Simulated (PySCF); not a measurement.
C$_{6}$H$_{10}$N$_{2}$Si

```
atom    x (Å)    y (Å)    z (Å)
   C   3.1226   1.8516   0.8720
   C   2.2417   1.2286   0.3559
   C   1.1864   0.4416  -0.2641
   C   1.7509  -0.2782  -1.3876
   N   2.1962  -0.8537  -2.2686
   C   0.5593  -0.5374   0.7462
   C  -0.5787  -1.3597   0.1241
   N  -1.6554  -0.5672  -0.4124
  Si  -2.7663   0.3199   0.5544
   H   3.8851   2.4113   1.3252
   H   0.4101   1.1208  -0.6443
   H   0.1665   0.0413   1.5844
   H   1.3300  -1.2139   1.1220
   H  -0.1755  -2.0012  -0.6666
   H  -0.9941  -2.0025   0.9053
   H  -1.4615  -0.2350  -1.3442
   H  -3.2700  -0.6254   1.5487
   H  -2.1899   1.4761   1.2681
   H  -3.7674   0.7923  -0.3956
```

Geometry: GFN2-xTB.

These are results of PBE0/pcSseg-1, SCF density, gas phase, non-relativistic (PySCF 2.14.0), not measurements.

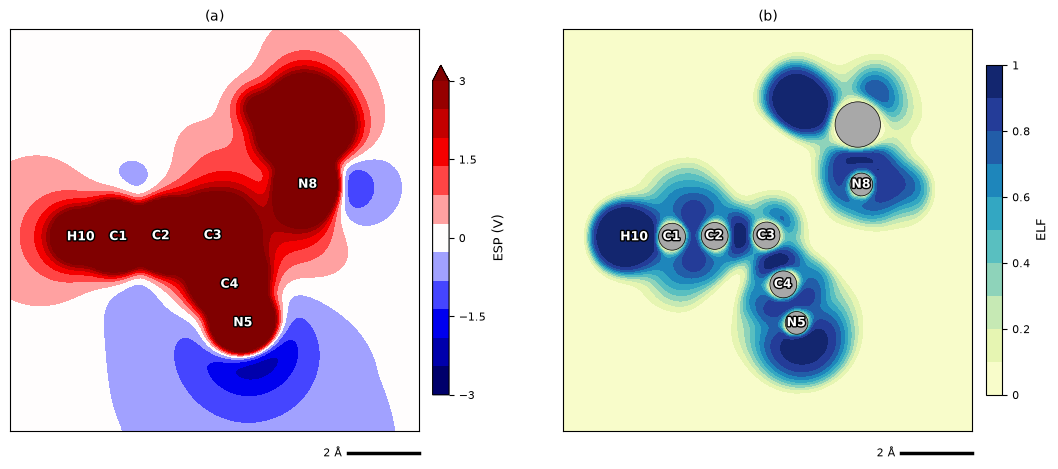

Figure 1. (a) molecular electrostatic potential; (b) ELF on the plane of atoms C2, C3 and C4. Grey discs cover the atomic cores in the ELF map.

### Describe what can be read from this map.

- The plane passes through C, N and H nuclei.
- C–N (1.14 Å): the ELF peaks at about 0.85 between the atoms: a short, multiple covalent bond.
- C–C (1.20 Å): the ELF peaks at about 0.80 between the atoms (a short, multiple covalent bond).
- C–H (1.05 Å): the ELF climbs to about 1 towards the hydrogen, as it does in any bond to H (an ordinary covalent bond to hydrogen).
- The ELF also peaks beside N5, away from the bonds: lone-pair regions.
- In this plane, outside the dense part of the molecule, the potential is most negative (−2.1 V) near N5.

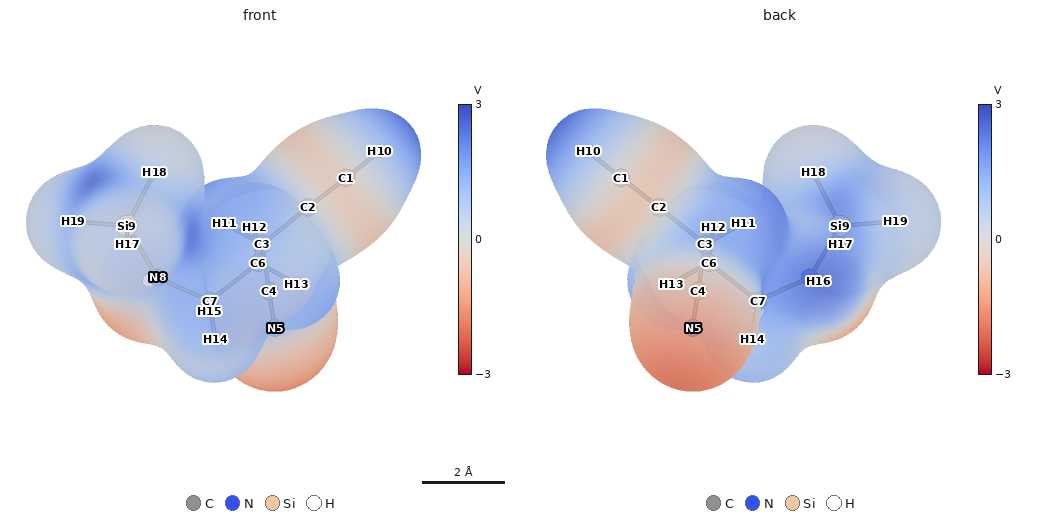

Figure 2. The electrostatic potential painted on the density surface at 0.004 e/bohr³, seen from the front and from behind; red is negative and blue positive.

### Where is the surface potential most negative and most positive?

The most negative region (about −1.9 V) lies over N5, the most positive (about +2.4 V) over Si9, H10 and H16. N5 is a likely acceptor of a hydrogen bond.

### What dipole moment does the calculation give?

Its dipole moment is 3.11 D.

Cost: the PBE0/pcSseg-1 NMR shielding run behind this (19 atoms in its input) took 46 s of wall time on one thread of Arm Neoverse V2, with a peak memory of 0.9 GiB. The host was shared, so the time is rough.
